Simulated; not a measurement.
Molecular dynamics, with input and output: C₂H₈AlF (part 1 of 2)

- system: C₂H₈AlF
- method: RKS BHLYP/6-31G*

It belongs to a series of runs on one base structure; here: dynamics from the highest image of the converged band. Figures and captions count atoms from 1; the log counts them from 0 in places.

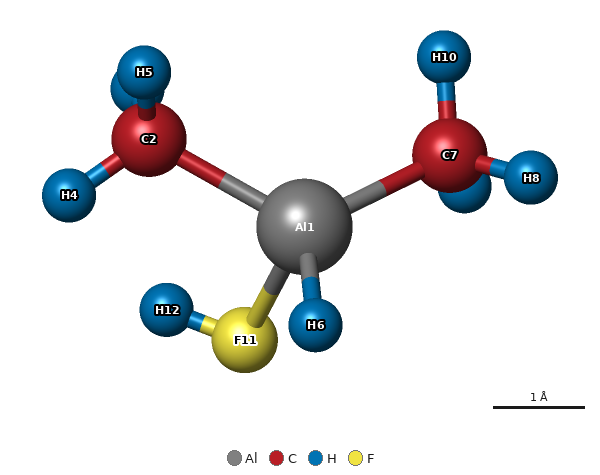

**Figure 1.** The starting structure (ball-and-stick view, seen at a tilt; atoms are numbered from 1 in the order of the input). Sticks mark near contacts.

Input:
```yaml
crystal:
  periodic: [false, false, false]
  atoms:
    - { symbol: Al, position_ang: [-0.056448, -0.377317, 0.168829] }
    - { symbol: C, position_ang: [0.09959, 0.346617, 2.010421] }
    - { symbol: H, position_ang: [-0.848382, 0.402971, 2.549009] }
    - { symbol: H, position_ang: [0.814209, -0.17876, 2.649549] }
    - { symbol: H, position_ang: [0.468586, 1.372433, 1.96267] }
    - { symbol: H, position_ang: [1.296211, -0.799555, -0.550695] }
    - { symbol: C, position_ang: [-1.663155, 0.022859, -0.889601] }
    - { symbol: H, position_ang: [-1.44721, 0.104618, -1.953619] }
    - { symbol: H, position_ang: [-2.423739, -0.751881, -0.783611] }
    - { symbol: H, position_ang: [-2.129254, 0.958435, -0.580742] }
    - { symbol: F, position_ang: [-0.54328, -2.234945, 1.006361] }
    - { symbol: H, position_ang: [-0.43323, -2.025176, 1.910927] }
basis:
  gaussian: { orbitals: "6-31G*" }
hamiltonian:
  xc: { name: BHLYP }
md:
  timestep: 0.5
  n_steps: 94
  ensemble: nve
  temperature: 300.0
  initial_velocities: maxwell_boltzmann
  seed: 8324
```

Launch command:
```bash
dft run input.yaml --threads 1 --pin off --max-ram 2048MiB --backend cpu --events-out ev --progress --plain --runs-dir out
```

Output:
```
Engine: dft, aarch64-unknown-linux-gnu
Functional definition: BHLYP
  parameter a = 0.5
  exchange = (1 - a)*b88_x + a*exact_x
  correlation = lyp_c
909 factors; integrals over basis functions are off by at most 4.1e-4 eV
mean field evaluation 1: about -11509.6219 eV, gradient 5.1e1 eV
mean field evaluation 2: about -11511.4409 eV, gradient 4.2e1 eV
mean field evaluation 4: about -11515.4428 eV, gradient 8.2e-1 eV
mean field evaluation 8: about -11515.4690 eV, gradient 2.6e-2 eV
mean field -11515.46898298 eV, -423.1856796591 hartree, gradient 6.0e-5 eV, S^2 0.000000; 0 other end points of the search recorded, 0 dependent functions left out
the calculation of the forces begins
reference -11515.46914914 eV, -423.1856857655 hartree; 21, 21 occupied and 59, 59 virtual orbitals, 909 factors
md step     0: t =     0.00 fs  T =   300.0 K  F+E_penalty+E_count = -11515.46898298 eV  E_kin = 0.387780 eV  conserved = -11515.08120298 eV  (23 SCF iters)
these checks for a lower state are left out or cut short: starts, cluster_reference, orbital_swaps, neighbouring_geometries, increment
909 factors; integrals over basis functions are off by at most 4.1e-4 eV
mean field evaluation 16: about -11515.4324 eV, gradient 8.9e-1 eV
mean field -11515.46029327 eV, -423.1853603183 hartree, gradient 2.5e-5 eV, S^2 0.000000; 0 other end points of the search recorded, 0 dependent functions left out
the calculation of the forces begins
reference -11515.46045936 eV, -423.1853664219 hartree; 21, 21 occupied and 59, 59 virtual orbitals, 909 factors
md step     1: t =     0.50 fs  T =   293.4 K  F+E_penalty+E_count = -11515.46029327 eV  E_kin = 0.379250 eV  conserved = -11515.08104289 eV  (27 SCF iters)
[... from here on the SCF iterations and repeated set-up lines of each step are left out, up to the last step ...]
md step     2: t =     1.00 fs  T =   275.4 K  F+E_penalty+E_count = -11515.43665674 eV  E_kin = 0.356007 eV  conserved = -11515.08064981 eV  (27 SCF iters)
md step     3: t =     1.50 fs  T =   250.7 K  F+E_penalty+E_count = -11515.40418080 eV  E_kin = 0.324011 eV  conserved = -11515.08017000 eV  (23 SCF iters)
md step     4: t =     2.00 fs  T =   224.8 K  F+E_penalty+E_count = -11515.37037447 eV  E_kin = 0.290611 eV  conserved = -11515.07976379 eV  (23 SCF iters)
md step     5: t =     2.50 fs  T =   202.8 K  F+E_penalty+E_count = -11515.34164619 eV  E_kin = 0.262108 eV  conserved = -11515.07953840 eV  (23 SCF iters)
md step     6: t =     3.00 fs  T =   187.3 K  F+E_penalty+E_count = -11515.32160886 eV  E_kin = 0.242096 eV  conserved = -11515.07951305 eV  (23 SCF iters)
md step     7: t =     3.50 fs  T =   178.8 K  F+E_penalty+E_count = -11515.31073133 eV  E_kin = 0.231094 eV  conserved = -11515.07963781 eV  (22 SCF iters)
md step     8: t =     4.00 fs  T =   175.8 K  F+E_penalty+E_count = -11515.30707380 eV  E_kin = 0.227232 eV  conserved = -11515.07984226 eV  (23 SCF iters)
md step     9: t =     4.50 fs  T =   175.9 K  F+E_penalty+E_count = -11515.30740231 eV  E_kin = 0.227335 eV  conserved = -11515.08006702 eV  (23 SCF iters)
md step    10: t =     5.00 fs  T =   176.3 K  F+E_penalty+E_count = -11515.30817886 eV  E_kin = 0.227914 eV  conserved = -11515.08026446 eV  (23 SCF iters)
md step    11: t =     5.50 fs  T =   174.8 K  F+E_penalty+E_count = -11515.30636520 eV  E_kin = 0.225977 eV  conserved = -11515.08038779 eV  (24 SCF iters)
md step    12: t =     6.00 fs  T =   170.0 K  F+E_penalty+E_count = -11515.30016529 eV  E_kin = 0.219772 eV  conserved = -11515.08039355 eV  (24 SCF iters)
md step    13: t =     6.50 fs  T =   162.0 K  F+E_penalty+E_count = -11515.28965366 eV  E_kin = 0.209388 eV  conserved = -11515.08026562 eV  (23 SCF iters)
md step    14: t =     7.00 fs  T =   152.3 K  F+E_penalty+E_count = -11515.27694816 eV  E_kin = 0.196905 eV  conserved = -11515.08004325 eV  (22 SCF iters)
md step    15: t =     7.50 fs  T =   143.7 K  F+E_penalty+E_count = -11515.26554403 eV  E_kin = 0.185721 eV  conserved = -11515.07982317 eV  (22 SCF iters)
md step    16: t =     8.00 fs  T =   138.6 K  F+E_penalty+E_count = -11515.25882313 eV  E_kin = 0.179107 eV  conserved = -11515.07971579 eV  (22 SCF iters)
md step    17: t =     8.50 fs  T =   138.2 K  F+E_penalty+E_count = -11515.25840186 eV  E_kin = 0.178624 eV  conserved = -11515.07977785 eV  (23 SCF iters)
md step    18: t =     9.00 fs  T =   141.8 K  F+E_penalty+E_count = -11515.26330212 eV  E_kin = 0.183328 eV  conserved = -11515.07997396 eV  (23 SCF iters)
md step    19: t =     9.50 fs  T =   147.2 K  F+E_penalty+E_count = -11515.27047111 eV  E_kin = 0.190263 eV  conserved = -11515.08020768 eV  (25 SCF iters)
md step    20: t =    10.00 fs  T =   151.5 K  F+E_penalty+E_count = -11515.27621016 eV  E_kin = 0.195821 eV  conserved = -11515.08038905 eV  (22 SCF iters)
md step    21: t =    10.50 fs  T =   152.5 K  F+E_penalty+E_count = -11515.27754741 eV  E_kin = 0.197073 eV  conserved = -11515.08047486 eV  (23 SCF iters)
md step    22: t =    11.00 fs  T =   148.9 K  F+E_penalty+E_count = -11515.27296556 eV  E_kin = 0.192510 eV  conserved = -11515.08045592 eV  (23 SCF iters)
md step    23: t =    11.50 fs  T =   141.0 K  F+E_penalty+E_count = -11515.26261267 eV  E_kin = 0.182280 eV  conserved = -11515.08033314 eV  (23 SCF iters)
md step    24: t =    12.00 fs  T =   130.1 K  F+E_penalty+E_count = -11515.24831617 eV  E_kin = 0.168199 eV  conserved = -11515.08011743 eV  (23 SCF iters)
md step    25: t =    12.50 fs  T =   118.8 K  F+E_penalty+E_count = -11515.23339862 eV  E_kin = 0.153552 eV  conserved = -11515.07984661 eV  (22 SCF iters)
md step    26: t =    13.00 fs  T =   110.2 K  F+E_penalty+E_count = -11515.22206671 eV  E_kin = 0.142478 eV  conserved = -11515.07958904 eV  (23 SCF iters)
md step    27: t =    13.50 fs  T =   107.5 K  F+E_penalty+E_count = -11515.21833057 eV  E_kin = 0.138906 eV  conserved = -11515.07942459 eV  (22 SCF iters)
md step    28: t =    14.00 fs  T =   112.4 K  F+E_penalty+E_count = -11515.22474097 eV  E_kin = 0.145323 eV  conserved = -11515.07941748 eV  (23 SCF iters)
md step    29: t =    14.50 fs  T =   125.2 K  F+E_penalty+E_count = -11515.24137938 eV  E_kin = 0.161787 eV  conserved = -11515.07959270 eV  (23 SCF iters)
md step    30: t =    15.00 fs  T =   143.5 K  F+E_penalty+E_count = -11515.26547502 eV  E_kin = 0.185552 eV  conserved = -11515.07992312 eV  (23 SCF iters)
md step    31: t =    15.50 fs  T =   163.7 K  F+E_penalty+E_count = -11515.29186121 eV  E_kin = 0.211534 eV  conserved = -11515.08032700 eV  (23 SCF iters)
md step    32: t =    16.00 fs  T =   180.7 K  F+E_penalty+E_count = -11515.31430057 eV  E_kin = 0.233622 eV  conserved = -11515.08067861 eV  (24 SCF iters)
md step    33: t =    16.50 fs  T =   190.8 K  F+E_penalty+E_count = -11515.32747495 eV  E_kin = 0.246634 eV  conserved = -11515.08084118 eV  (23 SCF iters)
md step    34: t =    17.00 fs  T =   192.2 K  F+E_penalty+E_count = -11515.32909693 eV  E_kin = 0.248374 eV  conserved = -11515.08072284 eV  (22 SCF iters)
md step    35: t =    17.50 fs  T =   186.4 K  F+E_penalty+E_count = -11515.32125548 eV  E_kin = 0.240914 eV  conserved = -11515.08034155 eV  (23 SCF iters)
md step    36: t =    18.00 fs  T =   178.1 K  F+E_penalty+E_count = -11515.31004006 eV  E_kin = 0.230188 eV  conserved = -11515.07985208 eV  (24 SCF iters)
md step    37: t =    18.50 fs  T =   173.0 K  F+E_penalty+E_count = -11515.30309803 eV  E_kin = 0.223607 eV  conserved = -11515.07949085 eV  (23 SCF iters)
md step    38: t =    19.00 fs  T =   175.3 K  F+E_penalty+E_count = -11515.30602678 eV  E_kin = 0.226584 eV  conserved = -11515.07944262 eV  (23 SCF iters)
md step    39: t =    19.50 fs  T =   185.6 K  F+E_penalty+E_count = -11515.31958695 eV  E_kin = 0.239865 eV  conserved = -11515.07972242 eV  (23 SCF iters)
md step    40: t =    20.00 fs  T =   200.6 K  F+E_penalty+E_count = -11515.33947671 eV  E_kin = 0.259307 eV  conserved = -11515.08016928 eV  (23 SCF iters)
md step    41: t =    20.50 fs  T =   215.2 K  F+E_penalty+E_count = -11515.35874962 eV  E_kin = 0.278191 eV  conserved = -11515.08055863 eV  (25 SCF iters)
md step    42: t =    21.00 fs  T =   224.7 K  F+E_penalty+E_count = -11515.37123483 eV  E_kin = 0.290500 eV  conserved = -11515.08073462 eV  (28 SCF iters)
md step    43: t =    21.50 fs  T =   226.9 K  F+E_penalty+E_count = -11515.37398573 eV  E_kin = 0.293317 eV  conserved = -11515.08066906 eV  (28 SCF iters)
md step    44: t =    22.00 fs  T =   222.3 K  F+E_penalty+E_count = -11515.36781060 eV  E_kin = 0.287374 eV  conserved = -11515.08043643 eV  (23 SCF iters)
md step    45: t =    22.50 fs  T =   213.6 K  F+E_penalty+E_count = -11515.35619190 eV  E_kin = 0.276039 eV  conserved = -11515.08015284 eV  (23 SCF iters)
md step    46: t =    23.00 fs  T =   203.9 K  F+E_penalty+E_count = -11515.34350190 eV  E_kin = 0.263580 eV  conserved = -11515.07992180 eV  (23 SCF iters)
md step    47: t =    23.50 fs  T =   196.2 K  F+E_penalty+E_count = -11515.33335123 eV  E_kin = 0.253544 eV  conserved = -11515.07980765 eV  (23 SCF iters)
md step    48: t =    24.00 fs  T =   191.6 K  F+E_penalty+E_count = -11515.32753838 eV  E_kin = 0.247711 eV  conserved = -11515.07982759 eV  (23 SCF iters)
md step    49: t =    24.50 fs  T =   190.2 K  F+E_penalty+E_count = -11515.32575171 eV  E_kin = 0.245796 eV  conserved = -11515.07995598 eV  (23 SCF iters)
md step    50: t =    25.00 fs  T =   190.2 K  F+E_penalty+E_count = -11515.32596400 eV  E_kin = 0.245826 eV  conserved = -11515.08013759 eV  (24 SCF iters)
md step    51: t =    25.50 fs  T =   189.5 K  F+E_penalty+E_count = -11515.32530565 eV  E_kin = 0.244997 eV  conserved = -11515.08030907 eV  (24 SCF iters)
md step    52: t =    26.00 fs  T =   186.2 K  F+E_penalty+E_count = -11515.32106933 eV  E_kin = 0.240646 eV  conserved = -11515.08042334 eV  (23 SCF iters)
md step    53: t =    26.50 fs  T =   178.7 K  F+E_penalty+E_count = -11515.31146377 eV  E_kin = 0.231002 eV  conserved = -11515.08046216 eV  (23 SCF iters)
md step    54: t =    27.00 fs  T =   166.7 K  F+E_penalty+E_count = -11515.29592579 eV  E_kin = 0.215501 eV  conserved = -11515.08042527 eV  (23 SCF iters)
md step    55: t =    27.50 fs  T =   150.7 K  F+E_penalty+E_count = -11515.27515410 eV  E_kin = 0.194848 eV  conserved = -11515.08030641 eV  (24 SCF iters)
md step    56: t =    28.00 fs  T =   132.4 K  F+E_penalty+E_count = -11515.25118476 eV  E_kin = 0.171090 eV  conserved = -11515.08009518 eV  (24 SCF iters)
md step    57: t =    28.50 fs  T =   114.2 K  F+E_penalty+E_count = -11515.22747402 eV  E_kin = 0.147660 eV  conserved = -11515.07981380 eV  (23 SCF iters)
md step    58: t =    29.00 fs  T =    99.7 K  F+E_penalty+E_count = -11515.20847392 eV  E_kin = 0.128927 eV  conserved = -11515.07954725 eV  (23 SCF iters)
md step    59: t =    29.50 fs  T =    92.0 K  F+E_penalty+E_count = -11515.19831706 eV  E_kin = 0.118905 eV  conserved = -11515.07941196 eV  (22 SCF iters)
md step    60: t =    30.00 fs  T =    92.5 K  F+E_penalty+E_count = -11515.19907121 eV  E_kin = 0.119590 eV  conserved = -11515.07948082 eV  (23 SCF iters)
md step    61: t =    30.50 fs  T =   100.5 K  F+E_penalty+E_count = -11515.20965751 eV  E_kin = 0.129928 eV  conserved = -11515.07972942 eV  (23 SCF iters)
md step    62: t =    31.00 fs  T =   113.1 K  F+E_penalty+E_count = -11515.22619508 eV  E_kin = 0.146139 eV  conserved = -11515.08005612 eV  (24 SCF iters)
md step    63: t =    31.50 fs  T =   126.2 K  F+E_penalty+E_count = -11515.24351710 eV  E_kin = 0.163170 eV  conserved = -11515.08034672 eV  (25 SCF iters)
md step    64: t =    32.00 fs  T =   136.5 K  F+E_penalty+E_count = -11515.25692896 eV  E_kin = 0.176402 eV  conserved = -11515.08052683 eV  (24 SCF iters)
md step    65: t =    32.50 fs  T =   141.5 K  F+E_penalty+E_count = -11515.26342035 eV  E_kin = 0.182849 eV  conserved = -11515.08057166 eV  (24 SCF iters)
md step    66: t =    33.00 fs  T =   140.5 K  F+E_penalty+E_count = -11515.26213800 eV  E_kin = 0.181651 eV  conserved = -11515.08048670 eV  (23 SCF iters)
md step    67: t =    33.50 fs  T =   134.7 K  F+E_penalty+E_count = -11515.25434962 eV  E_kin = 0.174056 eV  conserved = -11515.08029383 eV  (23 SCF iters)
md step    68: t =    34.00 fs  T =   126.2 K  F+E_penalty+E_count = -11515.24310256 eV  E_kin = 0.163070 eV  conserved = -11515.08003279 eV  (24 SCF iters)
md step    69: t =    34.50 fs  T =   118.2 K  F+E_penalty+E_count = -11515.23253890 eV  E_kin = 0.152763 eV  conserved = -11515.07977552 eV  (24 SCF iters)
md step    70: t =    35.00 fs  T =   113.8 K  F+E_penalty+E_count = -11515.22671322 eV  E_kin = 0.147094 eV  conserved = -11515.07961892 eV  (23 SCF iters)
md step    71: t =    35.50 fs  T =   114.8 K  F+E_penalty+E_count = -11515.22806949 eV  E_kin = 0.148427 eV  conserved = -11515.07964245 eV  (23 SCF iters)
md step    72: t =    36.00 fs  T =   121.0 K  F+E_penalty+E_count = -11515.23624145 eV  E_kin = 0.156389 eV  conserved = -11515.07985213 eV  (23 SCF iters)
md step    73: t =    36.50 fs  T =   129.8 K  F+E_penalty+E_count = -11515.24799134 eV  E_kin = 0.167828 eV  conserved = -11515.08016299 eV  (23 SCF iters)
md step    74: t =    37.00 fs  T =   137.8 K  F+E_penalty+E_count = -11515.25853886 eV  E_kin = 0.178101 eV  conserved = -11515.08043775 eV  (23 SCF iters)
md step    75: t =    37.50 fs  T =   141.7 K  F+E_penalty+E_count = -11515.26369227 eV  E_kin = 0.183140 eV  conserved = -11515.08055225 eV  (23 SCF iters)
md step    76: t =    38.00 fs  T =   140.3 K  F+E_penalty+E_count = -11515.26177641 eV  E_kin = 0.181328 eV  conserved = -11515.08044804 eV  (23 SCF iters)
md step    77: t =    38.50 fs  T =   134.9 K  F+E_penalty+E_count = -11515.25452962 eV  E_kin = 0.174373 eV  conserved = -11515.08015628 eV  (23 SCF iters)
md step    78: t =    39.00 fs  T =   129.0 K  F+E_penalty+E_count = -11515.24657741 eV  E_kin = 0.166782 eV  conserved = -11515.07979575 eV  (23 SCF iters)
md step    79: t =    39.50 fs  T =   126.9 K  F+E_penalty+E_count = -11515.24355060 eV  E_kin = 0.164016 eV  conserved = -11515.07953445 eV  (22 SCF iters)
md step    80: t =    40.00 fs  T =   131.5 K  F+E_penalty+E_count = -11515.24947886 eV  E_kin = 0.169963 eV  conserved = -11515.07951539 eV  (22 SCF iters)
md step    81: t =    40.50 fs  T =   143.0 K  F+E_penalty+E_count = -11515.26462408 eV  E_kin = 0.184851 eV  conserved = -11515.07977294 eV  (23 SCF iters)
md step    82: t =    41.00 fs  T =   158.4 K  F+E_penalty+E_count = -11515.28497634 eV  E_kin = 0.204772 eV  conserved = -11515.08020400 eV  (22 SCF iters)
md step    83: t =    41.50 fs  T =   172.7 K  F+E_penalty+E_count = -11515.30384033 eV  E_kin = 0.223222 eV  conserved = -11515.08061820 eV  (22 SCF iters)
md step    84: t =    42.00 fs  T =   181.0 K  F+E_penalty+E_count = -11515.31474017 eV  E_kin = 0.233899 eV  conserved = -11515.08084088 eV  (23 SCF iters)
md step    85: t =    42.50 fs  T =   180.5 K  F+E_penalty+E_count = -11515.31410025 eV  E_kin = 0.233299 eV  conserved = -11515.08080112 eV  (24 SCF iters)
md step    86: t =    43.00 fs  T =   171.6 K  F+E_penalty+E_count = -11515.30236490 eV  E_kin = 0.221809 eV  conserved = -11515.08055576 eV  (23 SCF iters)
md step    87: t =    43.50 fs  T =   157.0 K  F+E_penalty+E_count = -11515.28318250 eV  E_kin = 0.202944 eV  conserved = -11515.08023804 eV  (23 SCF iters)
md step    88: t =    44.00 fs  T =   140.4 K  F+E_penalty+E_count = -11515.26139920 eV  E_kin = 0.181427 eV  conserved = -11515.07997232 eV  (21 SCF iters)
md step    89: t =    44.50 fs  T =   124.8 K  F+E_penalty+E_count = -11515.24116381 eV  E_kin = 0.161355 eV  conserved = -11515.07980868 eV  (22 SCF iters)
md step    90: t =    45.00 fs  T =   112.5 K  F+E_penalty+E_count = -11515.22510021 eV  E_kin = 0.145372 eV  conserved = -11515.07972869 eV  (23 SCF iters)
md step    91: t =    45.50 fs  T =   104.3 K  F+E_penalty+E_count = -11515.21451369 eV  E_kin = 0.134818 eV  conserved = -11515.07969598 eV  (23 SCF iters)
md step    92: t =    46.00 fs  T =   100.7 K  F+E_penalty+E_count = -11515.20990520 eV  E_kin = 0.130205 eV  conserved = -11515.07969978 eV  (23 SCF iters)
md step    93: t =    46.50 fs  T =   101.7 K  F+E_penalty+E_count = -11515.21115614 eV  E_kin = 0.131400 eV  conserved = -11515.07975589 eV  (23 SCF iters)
these checks for a lower state are left out or cut short: starts, cluster_reference, orbital_swaps, neighbouring_geometries, increment
909 factors; integrals over basis functions are off by at most 4.7e-4 eV
mean field -11515.21733187 eV, -423.1764316515 hartree, gradient 2.0e-5 eV, S^2 0.000000; 0 other end points of the search recorded, 0 dependent functions left out
the calculation of the forces begins
reference -11515.21750051 eV, -423.1764378492 hartree; 21, 21 occupied and 59, 59 virtual orbitals, 909 factors
909 factors; integrals over basis functions are off by at most 4.7e-4 eV
mean field -11515.21733187 eV, -423.1764316515 hartree, gradient 2.0e-5 eV, S^2 0.000000; 1 other end points of the search recorded, 0 dependent functions left out
the calculation of the forces begins
reference -11515.21750051 eV, -423.1764378492 hartree; 21, 21 occupied and 59, 59 virtual orbitals, 909 factors
md step    94: t =    47.00 fs  T =   106.3 K  F+E_penalty+E_count = -11515.21733187 eV  E_kin = 0.137452 eV  conserved = -11515.07987956 eV  (24 SCF iters)
```

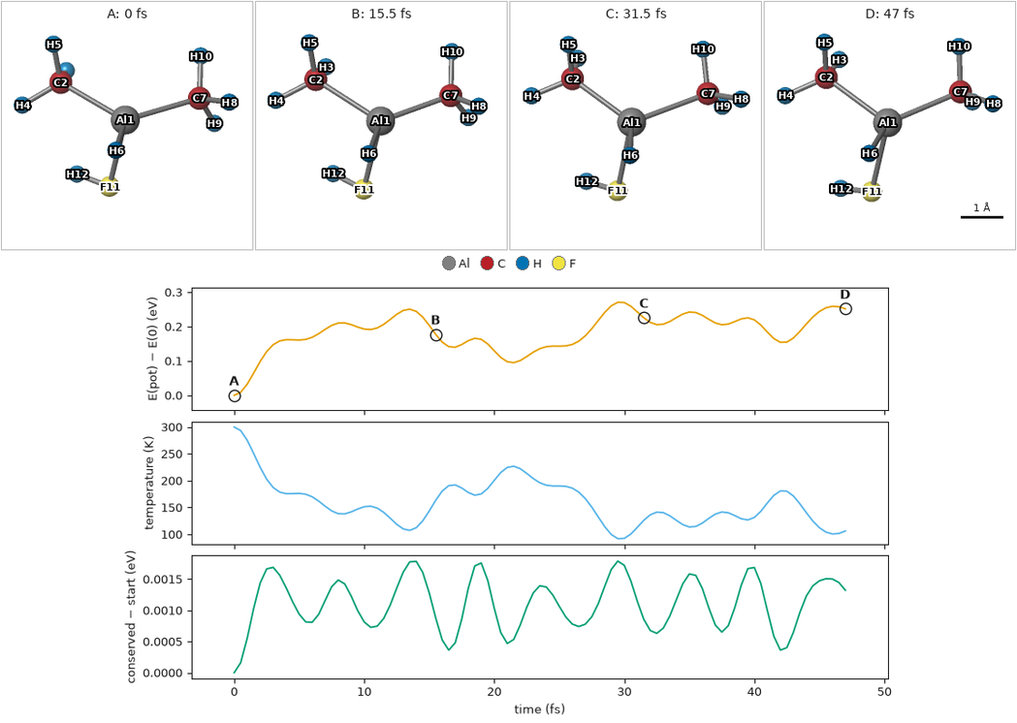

**Figure 2.** Frames of the molecular dynamics (ball-and-stick, seen on its broad side) above the curves, on which the letters mark them. The trajectory kept here has 95 frames over 47 fs. The temperature starts at 300 K, ranges from 92 to 300 K and averages 139 K over the second half. The potential energy ends 0.252 eV above its first value. The conserved quantity stays within 0.0018 eV. After an unweighted best fit of the last frame on the first, the root-mean-square displacement is 0.28 Å, and H12 has moved furthest (0.49 Å).

Run time: the BHLYP/6-31G* dynamics run behind this (12 atoms in its input) took 5.5 min (wall time) on one thread of Arm Neoverse V2, with a peak memory of 0.16 GiB. The host was shared with other jobs. The program was a development build.
